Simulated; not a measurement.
CH₇AlClN: molecular dynamics (part 1 of 4)

The run: molecular dynamics of CH₇AlClN. Method and program: RKS PBE/6-31G*.

It belongs to a series of runs on one base structure; here: dynamics from the highest image of the converged band. Figures and captions count atoms from 1; the log counts them from 0 in places.

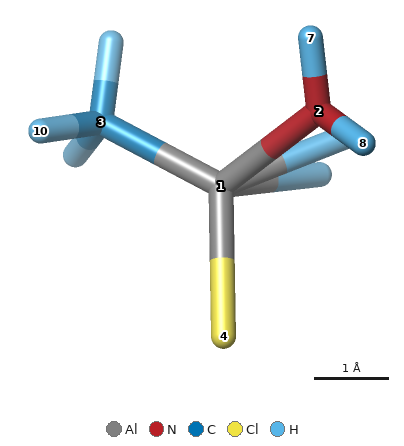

The input geometry (stick view, seen at a tilt; atoms are numbered from 1 in the order of the input). Sticks mark near contacts. Bond lengths as drawn: Al–C 1.96 Å, Al–Cl 2.14 Å, Al–H 1.84 Å, Al–N 1.91 Å, C–H 1.10 Å and H–N 1.02 Å.

### The input
```yaml
crystal:
  periodic: [false, false, false]
  atoms:
    - { symbol: Al, position_ang: [-0.311937, 0.375959, 0.308469] }
    - { symbol: "N", position_ang: [1.505343, 0.019615, 0.786496] }
    - { symbol: C, position_ang: [-0.982615, -0.12735, -1.460762] }
    - { symbol: Cl, position_ang: [-1.06781, 2.076217, 1.371284] }
    - { symbol: H, position_ang: [0.520418, -0.848861, 1.395248] }
    - { symbol: H, position_ang: [-0.461447, -1.038772, 1.479822] }
    - { symbol: H, position_ang: [2.176337, -0.40072, 0.137096] }
    - { symbol: H, position_ang: [1.99426, 0.618373, 1.458247] }
    - { symbol: H, position_ang: [-2.039319, -0.444692, -1.414916] }
    - { symbol: H, position_ang: [-0.92825, 0.728519, -2.157039] }
    - { symbol: H, position_ang: [-0.404981, -0.958188, -1.903941] }
basis:
  gaussian: { orbitals: "6-31G*" }
hamiltonian:
  xc: pbe
md:
  timestep: 0.5
  n_steps: 200
  ensemble: nve
  temperature: 100.0
  initial_velocities: maxwell_boltzmann
  seed: 11591
```

Machine: 2 threads of Intel Xeon @ 2.50GHz (Skylake/Cascade Lake), 12 GiB of memory available, shared host.

Command:
```bash
dft run input.yaml --threads 2 --pin off --max-ram 3072MiB --backend cpu --events-out ev --progress --plain --runs-dir out
```

### The program's output
```
Engine: dft, x86_64-unknown-linux-gnu
Functional definition: PBE
  parameter kappa = 0.804
  parameter beta = 0.06672455060314922
  exchange = pbe_x(kappa = kappa, mu = beta*pi^2/3)
  correlation = pbe_c(beta = beta)
1098 factors; their error is unknown
mean field evaluation 1: about -21735.7119 eV, gradient 7.8e1 eV
mean field evaluation 2: about -21704.9143 eV, gradient 1.3e2 eV
mean field evaluation 4: about -21748.6608 eV, gradient 1.1e1 eV
mean field evaluation 8: about -21748.9289 eV, gradient 1.8e-1 eV
mean field evaluation 16: about -21748.8870 eV, gradient 8.3e-5 eV
mean field -21748.88697370 eV, -799.2568543586 hartree, gradient 2.0e-5 eV, S^2 0.000000; 0 other end points of the search recorded, 0 dependent functions left out
the calculation of the forces begins
reference -21748.88701347 eV, -799.2568558199 hartree; 25, 25 occupied and 57, 57 virtual orbitals, 1098 factors
md step     0: t =     0.00 fs  T =   100.0 K  F+E_penalty+E_count = -21748.88697370 eV  E_kin = 0.116334 eV  conserved = -21748.77063971 eV  (26 SCF iters)
these checks for a lower state are left out or cut short: starts, cluster_reference, orbital_swaps, neighbouring_geometries, increment
1098 factors; their error is unknown
mean field -21748.88555060 eV, -799.2568020606 hartree, gradient 2.0e-5 eV, S^2 0.000000; 0 other end points of the search recorded, 0 dependent functions left out
the calculation of the forces begins
reference -21748.88559037 eV, -799.2568035220 hartree; 25, 25 occupied and 57, 57 virtual orbitals, 1098 factors
md step     1: t =     0.50 fs  T =    98.8 K  F+E_penalty+E_count = -21748.88555060 eV  E_kin = 0.114937 eV  conserved = -21748.77061386 eV  (29 SCF iters)
[... from here on the SCF iterations and repeated set-up lines of each step are left out, up to the last step ...]
md step     2: t =     1.00 fs  T =    95.5 K  F+E_penalty+E_count = -21748.88159758 eV  E_kin = 0.111043 eV  conserved = -21748.77055421 eV  (29 SCF iters)
md step     3: t =     1.50 fs  T =    90.7 K  F+E_penalty+E_count = -21748.87604930 eV  E_kin = 0.105571 eV  conserved = -21748.77047802 eV  (29 SCF iters)
md step     4: t =     2.00 fs  T =    85.7 K  F+E_penalty+E_count = -21748.87010779 eV  E_kin = 0.099702 eV  conserved = -21748.77040593 eV  (29 SCF iters)
md step     5: t =     2.50 fs  T =    81.3 K  F+E_penalty+E_count = -21748.86491828 eV  E_kin = 0.094563 eV  conserved = -21748.77035493 eV  (29 SCF iters)
md step     6: t =     3.00 fs  T =    78.2 K  F+E_penalty+E_count = -21748.86129655 eV  E_kin = 0.090961 eV  conserved = -21748.77033557 eV  (29 SCF iters)
md step     7: t =     3.50 fs  T =    76.7 K  F+E_penalty+E_count = -21748.85956294 eV  E_kin = 0.089214 eV  conserved = -21748.77034937 eV  (29 SCF iters)
md step     8: t =     4.00 fs  T =    76.6 K  F+E_penalty+E_count = -21748.85951445 eV  E_kin = 0.089125 eV  conserved = -21748.77038973 eV  (29 SCF iters)
md step     9: t =     4.50 fs  T =    77.4 K  F+E_penalty+E_count = -21748.86053105 eV  E_kin = 0.090088 eV  conserved = -21748.77044313 eV  (29 SCF iters)
md step    10: t =     5.00 fs  T =    78.5 K  F+E_penalty+E_count = -21748.86179109 eV  E_kin = 0.091299 eV  conserved = -21748.77049220 eV  (29 SCF iters)
md step    11: t =     5.50 fs  T =    79.1 K  F+E_penalty+E_count = -21748.86254729 eV  E_kin = 0.092027 eV  conserved = -21748.77052010 eV  (29 SCF iters)
md step    12: t =     6.00 fs  T =    79.0 K  F+E_penalty+E_count = -21748.86239420 eV  E_kin = 0.091880 eV  conserved = -21748.77051436 eV  (29 SCF iters)
md step    13: t =     6.50 fs  T =    78.2 K  F+E_penalty+E_count = -21748.86145285 eV  E_kin = 0.090980 eV  conserved = -21748.77047319 eV  (29 SCF iters)
md step    14: t =     7.00 fs  T =    77.4 K  F+E_penalty+E_count = -21748.86039552 eV  E_kin = 0.089989 eV  conserved = -21748.77040687 eV  (29 SCF iters)
md step    15: t =     7.50 fs  T =    77.3 K  F+E_penalty+E_count = -21748.86027978 eV  E_kin = 0.089944 eV  conserved = -21748.77033613 eV  (29 SCF iters)
md step    16: t =     8.00 fs  T =    79.0 K  F+E_penalty+E_count = -21748.86222185 eV  E_kin = 0.091936 eV  conserved = -21748.77028569 eV  (29 SCF iters)
md step    17: t =     8.50 fs  T =    83.2 K  F+E_penalty+E_count = -21748.86701450 eV  E_kin = 0.096740 eV  conserved = -21748.77027429 eV  (29 SCF iters)
md step    18: t =     9.00 fs  T =    89.9 K  F+E_penalty+E_count = -21748.87483856 eV  E_kin = 0.104532 eV  conserved = -21748.77030671 eV  (27 SCF iters)
md step    19: t =     9.50 fs  T =    98.7 K  F+E_penalty+E_count = -21748.88519102 eV  E_kin = 0.114820 eV  conserved = -21748.77037110 eV  (30 SCF iters)
md step    20: t =    10.00 fs  T =   108.8 K  F+E_penalty+E_count = -21748.89706592 eV  E_kin = 0.126622 eV  conserved = -21748.77044437 eV  (30 SCF iters)
md step    21: t =    10.50 fs  T =   119.3 K  F+E_penalty+E_count = -21748.90931191 eV  E_kin = 0.138810 eV  conserved = -21748.77050177 eV  (30 SCF iters)
md step    22: t =    11.00 fs  T =   129.4 K  F+E_penalty+E_count = -21748.92102079 eV  E_kin = 0.150495 eV  conserved = -21748.77052564 eV  (30 SCF iters)
md step    23: t =    11.50 fs  T =   138.6 K  F+E_penalty+E_count = -21748.93180481 eV  E_kin = 0.161294 eV  conserved = -21748.77051091 eV  (29 SCF iters)
md step    24: t =    12.00 fs  T =   147.3 K  F+E_penalty+E_count = -21748.94188111 eV  E_kin = 0.171416 eV  conserved = -21748.77046539 eV  (29 SCF iters)
md step    25: t =    12.50 fs  T =   156.1 K  F+E_penalty+E_count = -21748.95196129 eV  E_kin = 0.181557 eV  conserved = -21748.77040437 eV  (29 SCF iters)
md step    26: t =    13.00 fs  T =   165.6 K  F+E_penalty+E_count = -21748.96301193 eV  E_kin = 0.192666 eV  conserved = -21748.77034604 eV  (29 SCF iters)
md step    27: t =    13.50 fs  T =   176.8 K  F+E_penalty+E_count = -21748.97596884 eV  E_kin = 0.205662 eV  conserved = -21748.77030671 eV  (29 SCF iters)
md step    28: t =    14.00 fs  T =   190.1 K  F+E_penalty+E_count = -21748.99148383 eV  E_kin = 0.221188 eV  conserved = -21748.77029604 eV  (30 SCF iters)
md step    29: t =    14.50 fs  T =   205.8 K  F+E_penalty+E_count = -21749.00976426 eV  E_kin = 0.239448 eV  conserved = -21748.77031659 eV  (29 SCF iters)
md step    30: t =    15.00 fs  T =   223.6 K  F+E_penalty+E_count = -21749.03052973 eV  E_kin = 0.260166 eV  conserved = -21748.77036341 eV  (29 SCF iters)
md step    31: t =    15.50 fs  T =   243.0 K  F+E_penalty+E_count = -21749.05308956 eV  E_kin = 0.282664 eV  conserved = -21748.77042513 eV  (30 SCF iters)
md step    32: t =    16.00 fs  T =   263.1 K  F+E_penalty+E_count = -21749.07651868 eV  E_kin = 0.306032 eV  conserved = -21748.77048702 eV  (29 SCF iters)
md step    33: t =    16.50 fs  T =   283.1 K  F+E_penalty+E_count = -21749.09988667 eV  E_kin = 0.329352 eV  conserved = -21748.77053459 eV  (29 SCF iters)
md step    34: t =    17.00 fs  T =   302.5 K  F+E_penalty+E_count = -21749.12248301 eV  E_kin = 0.351925 eV  conserved = -21748.77055753 eV  (29 SCF iters)
md step    35: t =    17.50 fs  T =   321.0 K  F+E_penalty+E_count = -21749.14397856 eV  E_kin = 0.373427 eV  conserved = -21748.77055183 eV  (29 SCF iters)
md step    36: t =    18.00 fs  T =   338.6 K  F+E_penalty+E_count = -21749.16448145 eV  E_kin = 0.393959 eV  conserved = -21748.77052229 eV  (29 SCF iters)
md step    37: t =    18.50 fs  T =   355.9 K  F+E_penalty+E_count = -21749.18446117 eV  E_kin = 0.413980 eV  conserved = -21748.77048129 eV  (27 SCF iters)
md step    38: t =    19.00 fs  T =   373.2 K  F+E_penalty+E_count = -21749.20455396 eV  E_kin = 0.434107 eV  conserved = -21748.77044651 eV  (29 SCF iters)
md step    39: t =    19.50 fs  T =   391.0 K  F+E_penalty+E_count = -21749.22529410 eV  E_kin = 0.454859 eV  conserved = -21748.77043475 eV  (29 SCF iters)
md step    40: t =    20.00 fs  T =   409.5 K  F+E_penalty+E_count = -21749.24685700 eV  E_kin = 0.476401 eV  conserved = -21748.77045550 eV  (29 SCF iters)
md step    41: t =    20.50 fs  T =   428.4 K  F+E_penalty+E_count = -21749.26891065 eV  E_kin = 0.498403 eV  conserved = -21748.77050783 eV  (29 SCF iters)
md step    42: t =    21.00 fs  T =   447.0 K  F+E_penalty+E_count = -21749.29063727 eV  E_kin = 0.520058 eV  conserved = -21748.77057943 eV  (29 SCF iters)
md step    43: t =    21.50 fs  T =   464.4 K  F+E_penalty+E_count = -21749.31092520 eV  E_kin = 0.540274 eV  conserved = -21748.77065121 eV  (29 SCF iters)
md step    44: t =    22.00 fs  T =   479.6 K  F+E_penalty+E_count = -21749.32866016 eV  E_kin = 0.557955 eV  conserved = -21748.77070477 eV  (29 SCF iters)
md step    45: t =    22.50 fs  T =   491.9 K  F+E_penalty+E_count = -21749.34301404 eV  E_kin = 0.572287 eV  conserved = -21748.77072701 eV  (30 SCF iters)
md step    46: t =    23.00 fs  T =   501.1 K  F+E_penalty+E_count = -21749.35365208 eV  E_kin = 0.582939 eV  conserved = -21748.77071276 eV  (29 SCF iters)
md step    47: t =    23.50 fs  T =   507.3 K  F+E_penalty+E_count = -21749.36081589 eV  E_kin = 0.590150 eV  conserved = -21748.77066555 eV  (29 SCF iters)
md step    48: t =    24.00 fs  T =   511.2 K  F+E_penalty+E_count = -21749.36527041 eV  E_kin = 0.594674 eV  conserved = -21748.77059675 eV  (30 SCF iters)
md step    49: t =    24.50 fs  T =   513.7 K  F+E_penalty+E_count = -21749.36811941 eV  E_kin = 0.597595 eV  conserved = -21748.77052454 eV  (29 SCF iters)
md step    50: t =    25.00 fs  T =   515.8 K  F+E_penalty+E_count = -21749.37050913 eV  E_kin = 0.600038 eV  conserved = -21748.77047152 eV  (29 SCF iters)
md step    51: t =    25.50 fs  T =   518.2 K  F+E_penalty+E_count = -21749.37327571 eV  E_kin = 0.602819 eV  conserved = -21748.77045632 eV  (29 SCF iters)
md step    52: t =    26.00 fs  T =   521.1 K  F+E_penalty+E_count = -21749.37665424 eV  E_kin = 0.606169 eV  conserved = -21748.77048549 eV  (29 SCF iters)
md step    53: t =    26.50 fs  T =   524.0 K  F+E_penalty+E_count = -21749.38018000 eV  E_kin = 0.609631 eV  conserved = -21748.77054885 eV  (30 SCF iters)
md step    54: t =    27.00 fs  T =   526.3 K  F+E_penalty+E_count = -21749.38285598 eV  E_kin = 0.612235 eV  conserved = -21748.77062132 eV  (30 SCF iters)
md step    55: t =    27.50 fs  T =   526.8 K  F+E_penalty+E_count = -21749.38354530 eV  E_kin = 0.612872 eV  conserved = -21748.77067361 eV  (30 SCF iters)
md step    56: t =    28.00 fs  T =   525.0 K  F+E_penalty+E_count = -21749.38143295 eV  E_kin = 0.610750 eV  conserved = -21748.77068259 eV  (27 SCF iters)
md step    57: t =    28.50 fs  T =   520.7 K  F+E_penalty+E_count = -21749.37638012 eV  E_kin = 0.605739 eV  conserved = -21748.77064124 eV  (31 SCF iters)
md step    58: t =    29.00 fs  T =   514.4 K  F+E_penalty+E_count = -21749.36903436 eV  E_kin = 0.598474 eV  conserved = -21748.77056007 eV  (30 SCF iters)
md step    59: t =    29.50 fs  T =   507.3 K  F+E_penalty+E_count = -21749.36066142 eV  E_kin = 0.590197 eV  conserved = -21748.77046429 eV  (31 SCF iters)
md step    60: t =    30.00 fs  T =   500.6 K  F+E_penalty+E_count = -21749.35275465 eV  E_kin = 0.582371 eV  conserved = -21748.77038354 eV  (30 SCF iters)
md step    61: t =    30.50 fs  T =   495.3 K  F+E_penalty+E_count = -21749.34656862 eV  E_kin = 0.576227 eV  conserved = -21748.77034182 eV  (30 SCF iters)
md step    62: t =    31.00 fs  T =   492.0 K  F+E_penalty+E_count = -21749.34275161 eV  E_kin = 0.572405 eV  conserved = -21748.77034684 eV  (29 SCF iters)
md step    63: t =    31.50 fs  T =   490.7 K  F+E_penalty+E_count = -21749.34122685 eV  E_kin = 0.570839 eV  conserved = -21748.77038824 eV  (30 SCF iters)
md step    64: t =    32.00 fs  T =   490.8 K  F+E_penalty+E_count = -21749.34135364 eV  E_kin = 0.570910 eV  conserved = -21748.77044359 eV  (29 SCF iters)
md step    65: t =    32.50 fs  T =   491.5 K  F+E_penalty+E_count = -21749.34226912 eV  E_kin = 0.571778 eV  conserved = -21748.77049144 eV  (29 SCF iters)
md step    66: t =    33.00 fs  T =   492.3 K  F+E_penalty+E_count = -21749.34322750 eV  E_kin = 0.572710 eV  conserved = -21748.77051726 eV  (30 SCF iters)
md step    67: t =    33.50 fs  T =   492.8 K  F+E_penalty+E_count = -21749.34381238 eV  E_kin = 0.573293 eV  conserved = -21748.77051899 eV  (30 SCF iters)
md step    68: t =    34.00 fs  T =   493.0 K  F+E_penalty+E_count = -21749.34398674 eV  E_kin = 0.573488 eV  conserved = -21748.77049918 eV  (30 SCF iters)
md step    69: t =    34.50 fs  T =   493.1 K  F+E_penalty+E_count = -21749.34406009 eV  E_kin = 0.573598 eV  conserved = -21748.77046185 eV  (30 SCF iters)
md step    70: t =    35.00 fs  T =   493.6 K  F+E_penalty+E_count = -21749.34462821 eV  E_kin = 0.574216 eV  conserved = -21748.77041232 eV  (29 SCF iters)
md step    71: t =    35.50 fs  T =   495.2 K  F+E_penalty+E_count = -21749.34648289 eV  E_kin = 0.576123 eV  conserved = -21748.77036032 eV  (29 SCF iters)
md step    72: t =    36.00 fs  T =   498.7 K  F+E_penalty+E_count = -21749.35045074 eV  E_kin = 0.580130 eV  conserved = -21748.77032067 eV  (29 SCF iters)
md step    73: t =    36.50 fs  T =   504.5 K  F+E_penalty+E_count = -21749.35715700 eV  E_kin = 0.586848 eV  conserved = -21748.77030895 eV  (29 SCF iters)
md step    74: t =    37.00 fs  T =   512.7 K  F+E_penalty+E_count = -21749.36678001 eV  E_kin = 0.596445 eV  conserved = -21748.77033462 eV  (30 SCF iters)
md step    75: t =    37.50 fs  T =   523.1 K  F+E_penalty+E_count = -21749.37890194 eV  E_kin = 0.608506 eV  conserved = -21748.77039609 eV  (27 SCF iters)
md step    76: t =    38.00 fs  T =   534.7 K  F+E_penalty+E_count = -21749.39254160 eV  E_kin = 0.622064 eV  conserved = -21748.77047781 eV  (31 SCF iters)
md step    77: t =    38.50 fs  T =   546.6 K  F+E_penalty+E_count = -21749.40639921 eV  E_kin = 0.635844 eV  conserved = -21748.77055476 eV  (30 SCF iters)
md step    78: t =    39.00 fs  T =   557.6 K  F+E_penalty+E_count = -21749.41925123 eV  E_kin = 0.648651 eV  conserved = -21748.77060021 eV  (30 SCF iters)
md step    79: t =    39.50 fs  T =   567.1 K  F+E_penalty+E_count = -21749.43036303 eV  E_kin = 0.659765 eV  conserved = -21748.77059789 eV  (30 SCF iters)
md step    80: t =    40.00 fs  T =   575.2 K  F+E_penalty+E_count = -21749.43973996 eV  E_kin = 0.669189 eV  conserved = -21748.77055076 eV  (31 SCF iters)
md step    81: t =    40.50 fs  T =   582.5 K  F+E_penalty+E_count = -21749.44807852 eV  E_kin = 0.677596 eV  conserved = -21748.77048225 eV  (30 SCF iters)
md step    82: t =    41.00 fs  T =   589.7 K  F+E_penalty+E_count = -21749.45640356 eV  E_kin = 0.685977 eV  conserved = -21748.77042671 eV  (29 SCF iters)
md step    83: t =    41.50 fs  T =   597.5 K  F+E_penalty+E_count = -21749.46554606 eV  E_kin = 0.695134 eV  conserved = -21748.77041182 eV  (29 SCF iters)
md step    84: t =    42.00 fs  T =   606.3 K  F+E_penalty+E_count = -21749.47572249 eV  E_kin = 0.705278 eV  conserved = -21748.77044486 eV  (30 SCF iters)
md step    85: t =    42.50 fs  T =   615.4 K  F+E_penalty+E_count = -21749.48642296 eV  E_kin = 0.715912 eV  conserved = -21748.77051085 eV  (30 SCF iters)
md step    86: t =    43.00 fs  T =   624.1 K  F+E_penalty+E_count = -21749.49663561 eV  E_kin = 0.726052 eV  conserved = -21748.77058371 eV  (29 SCF iters)
md step    87: t =    43.50 fs  T =   631.5 K  F+E_penalty+E_count = -21749.50525116 eV  E_kin = 0.734612 eV  conserved = -21748.77063879 eV  (30 SCF iters)
md step    88: t =    44.00 fs  T =   636.8 K  F+E_penalty+E_count = -21749.51143964 eV  E_kin = 0.740776 eV  conserved = -21748.77066330 eV  (28 SCF iters)
md step    89: t =    44.50 fs  T =   639.7 K  F+E_penalty+E_count = -21749.51484996 eV  E_kin = 0.744193 eV  conserved = -21748.77065718 eV  (28 SCF iters)
md step    90: t =    45.00 fs  T =   640.4 K  F+E_penalty+E_count = -21749.51561021 eV  E_kin = 0.744981 eV  conserved = -21748.77062949 eV  (28 SCF iters)
md step    91: t =    45.50 fs  T =   639.2 K  F+E_penalty+E_count = -21749.51419128 eV  E_kin = 0.743601 eV  conserved = -21748.77059066 eV  (28 SCF iters)
md step    92: t =    46.00 fs  T =   636.7 K  F+E_penalty+E_count = -21749.51123742 eV  E_kin = 0.740688 eV  conserved = -21748.77054917 eV  (29 SCF iters)
md step    93: t =    46.50 fs  T =   633.5 K  F+E_penalty+E_count = -21749.50743289 eV  E_kin = 0.736924 eV  conserved = -21748.77050927 eV  (29 SCF iters)
md step    94: t =    47.00 fs  T =   630.0 K  F+E_penalty+E_count = -21749.50342866 eV  E_kin = 0.732955 eV  conserved = -21748.77047377 eV  (28 SCF iters)
md step    95: t =    47.50 fs  T =   626.9 K  F+E_penalty+E_count = -21749.49979061 eV  E_kin = 0.729344 eV  conserved = -21748.77044681 eV  (29 SCF iters)
md step    96: t =    48.00 fs  T =   624.5 K  F+E_penalty+E_count = -21749.49691922 eV  E_kin = 0.726480 eV  conserved = -21748.77043875 eV  (28 SCF iters)
md step    97: t =    48.50 fs  T =   622.7 K  F+E_penalty+E_count = -21749.49491097 eV  E_kin = 0.724454 eV  conserved = -21748.77045691 eV  (29 SCF iters)
md step    98: t =    49.00 fs  T =   621.4 K  F+E_penalty+E_count = -21749.49344403 eV  E_kin = 0.722943 eV  conserved = -21748.77050094 eV  (28 SCF iters)
md step    99: t =    49.50 fs  T =   620.0 K  F+E_penalty+E_count = -21749.49179573 eV  E_kin = 0.721239 eV  conserved = -21748.77055634 eV  (28 SCF iters)
md step   100: t =    50.00 fs  T =   617.6 K  F+E_penalty+E_count = -21749.48907372 eV  E_kin = 0.718475 eV  conserved = -21748.77059870 eV  (29 SCF iters)
md step   101: t =    50.50 fs  T =   613.7 K  F+E_penalty+E_count = -21749.48459766 eV  E_kin = 0.713993 eV  conserved = -21748.77060493 eV  (29 SCF iters)
md step   102: t =    51.00 fs  T =   608.3 K  F+E_penalty+E_count = -21749.47825095 eV  E_kin = 0.707684 eV  conserved = -21748.77056693 eV  (30 SCF iters)
md step   103: t =    51.50 fs  T =   601.8 K  F+E_penalty+E_count = -21749.47060631 eV  E_kin = 0.700110 eV  conserved = -21748.77049625 eV  (30 SCF iters)
md step   104: t =    52.00 fs  T =   595.1 K  F+E_penalty+E_count = -21749.46274769 eV  E_kin = 0.692328 eV  conserved = -21748.77041928 eV  (30 SCF iters)
md step   105: t =    52.50 fs  T =   589.3 K  F+E_penalty+E_count = -21749.45586312 eV  E_kin = 0.685498 eV  conserved = -21748.77036497 eV  (30 SCF iters)
md step   106: t =    53.00 fs  T =   584.9 K  F+E_penalty+E_count = -21749.45079393 eV  E_kin = 0.680441 eV  conserved = -21748.77035278 eV  (29 SCF iters)
```

Time and hardware: the PBE/6-31G* dynamics run behind this (11 atoms in its input) needed 5.9 min of wall time on 2 threads of Intel Xeon Platinum 8259CL (Skylake/Cascade Lake). The machine was shared, and the program was a development build.
